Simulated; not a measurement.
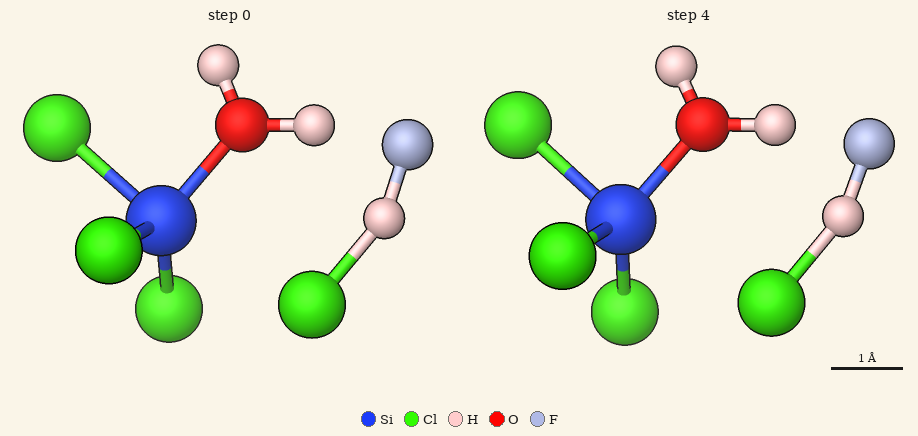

The structure of SiH$_{3}$OCl$_{4}$F before (left) and after (right) a constrained relaxation, at one scale.

The picture is a ball-and-stick view, seen at a tilt.

The reaction that was planned forms Si1–O7, H6–F9, Cl2–H8 and breaks Si1–Cl2, H6–O7, H8–F9 (atoms numbered from 1 in input order).

These are results of RKS PBE0-D4/def2-SVP, not measurements. (held fixed: the distance between atoms 1 (Si) and 7 (O), the distance between atoms 6 (H) and 9 (F), the distance between atoms 2 (Cl) and 8 (H), the distance between atoms 1 (Si) and 2 (Cl), the distance between atoms 6 (H) and 7 (O), the distance between atoms 8 (H) and 9 (F), counting from 1; force threshold 0.04 eV/Å; at most 150 steps)

**Describe what moved and what it gained.**

A Cl atom moves most after the best rigid fit: 0.11 Å. By element the largest moves are Cl 0.11 Å, F 0.05 Å, O 0.04 Å, H 0.03 Å, Si 0.02 Å. Among the contacts that change: Cl–Cl 3.150 → 3.193 Å, Cl–Si 2.010 → 2.035 Å, Cl–Si 2.104 → 2.108 Å. Bond angles that change, for instance: Cl–Si–Cl 126.4° → 121.0°, Si–O–H 116.5° → 113.1°, Cl–H–F 157.0° → 159.7°. Over 4 geometry steps the energy falls by 0.037 eV. The largest force component left free by the constraints goes from 0.5 to 0.036 eV/Å. The run took of the order of 40 core-seconds on a shared host.

Hardware: 4 threads of AMD EPYC 7R13. The machine was shared, and the program was a development build.
